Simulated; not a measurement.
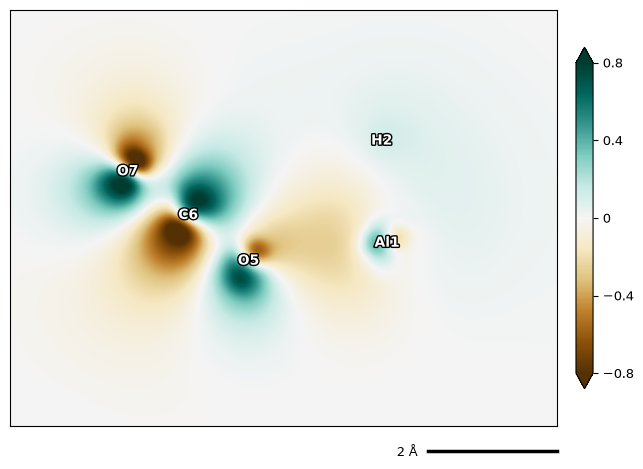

*CHAlCl2O2. The LUMO on the plane of atoms Al1, O5 and C6 (values in Å⁻³ᐟ²; the overall sign is arbitrary).*

The reactant side of a reaction path; geometry: PBE0-D4/def2-TZVP.

Computed with RKS PBE0-D4/def2-TZVPP.

```xyz
7

Al   -0.4938   -1.0948    0.1736
H    -1.7886   -0.2259    0.3596
Cl   -0.1752   -2.0864   -1.6484
Cl    0.5002   -1.8330    1.8682
O     0.7881    0.5964   -0.1943
C     0.6441    1.7535   -0.2499
O     0.5251    2.8902   -0.3088
```

> Where does this orbital lie, and at what energy?

By Hirshfeld shares it lies mainly on C6 (about 40 %), O7 (about 25 %), O5 (about 20 %) and Al1 (about 10 %). Its energy is −0.94 eV.

Cost: the PBE0-D4/def2-TZVPP run behind this (7 atoms in its input) took 2.7 s (wall time) on 4 threads of Arm Neoverse V2. The host was shared, so the time is rough. The program was a development build.
